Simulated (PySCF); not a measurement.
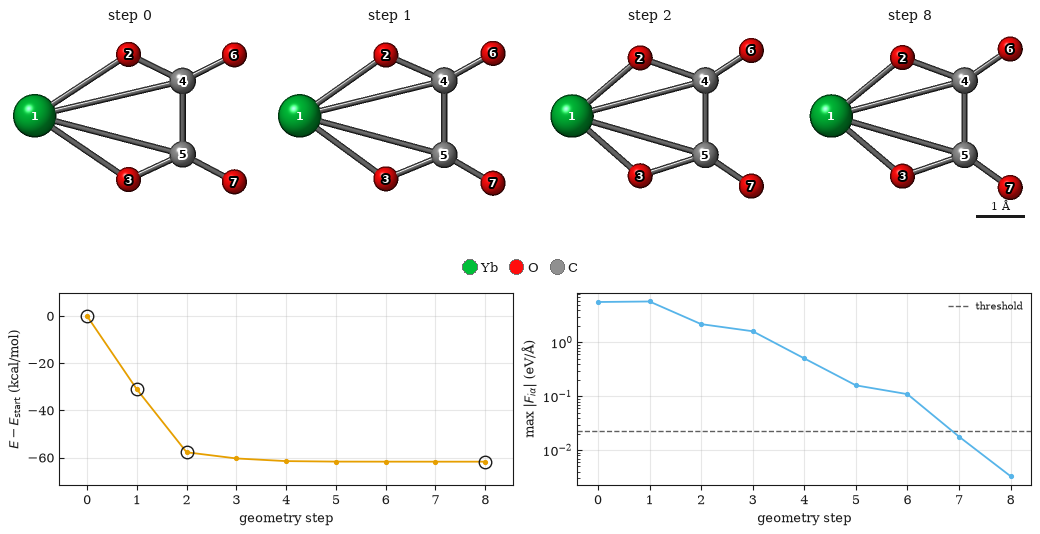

Frames of a relaxation of YbC2O4 (charge +1), marked on the history of the run. The picture is a ball-and-stick view, seen face on.

These are results of RKS TPSS, Yb lcecp-1-SVP with ECP59, O def2-SVP, C def2-SVP; non-relativistic Hamiltonian with scalar-relativistic core potentials; density fitting in PySCF 2.14.0, not measurements.

Input file:
```
mol = gto.M(atom='''
Yb     0.00000     0.00000    -1.05025
O      1.33000    -0.00000     0.94455
O     -1.33000     0.00000     0.94455
C      0.78000    -0.00000     2.09455
C     -0.78000     0.00000     2.09455
O      1.35000    -0.00000     3.19455
O     -1.35000     0.00000     3.19455''',
    basis={'Yb': 'lcecp-1-SVP', 'O': 'def2-SVP', 'C': 'def2-SVP'},
    ecp={'Yb': 'lcecp-1-SVP'},
    charge=1, spin=0)
mf = dft.RKS(mol, xc='TPSS')
mf.grids.atom_grid = (50, 194)  # f atoms: at least (60, 302), unpruned
mf = mf.density_fit()  # Yb AutoAux, O def2-universal-JKFIT, C def2-universal-JKFIT
mf.conv_tol = 1e-08; mf.max_cycle = 55
mf.kernel(dm0)
# quasi-Newton relaxation in Cartesian coordinates to a largest gradient under 0.00045 Eh/bohr, steps kept in the point group
```

Launched with:
```bash
OMP_NUM_THREADS=2 python run.py
```

Question: What happens along the run?

Answer: The energy falls by 61.7 kcal/mol in 8 geometry steps. The largest force component goes from 5.6 to 0.0033 eV/Å. The largest move after the best rigid fit is that of Yb1, 0.35 Å. By element the largest moves are Yb 0.35 Å, O 0.15 Å, C 0.04 Å. Among the contacts that change: Yb1–O2 2.398 → 1.969 Å, Yb1–C4 3.240 → 2.940 Å, O2–C4 1.275 → 1.402 Å, C4–O6 1.239 → 1.186 Å. Bond angles that change, for instance: O2–Yb1–O3 67.4° → 79.6°, O2–Yb1–C5 47.6° → 55.4°, C5–C4–O6 117.4° → 125.1°. From step 0 to 1: Yb1 moves most (0.11 Å), energy −31.0 kcal/mol. From step 1 to 2: Yb1 moves most (0.26 Å), energy −26.7 kcal/mol. From step 2 to 8: O atoms move most (0.05 Å), energy −3.98 kcal/mol.

```tsv
step	E − E(0), kcal/mol	largest force component, eV/Å
0	0.00	5.6477
1	-31.02	5.7729
2	-57.70	2.1946
3	-60.32	1.6174
4	-61.45	0.5065
5	-61.65	0.1602
6	-61.68	0.1099
7	-61.68	0.0179
8	-61.68	0.0033
```

The PySCF run behind this (7 atoms in its input) took 1.7 min on 2 threads of Intel Xeon 6975P-C (Granite Rapids). The host was shared with other jobs, which can slow a run.
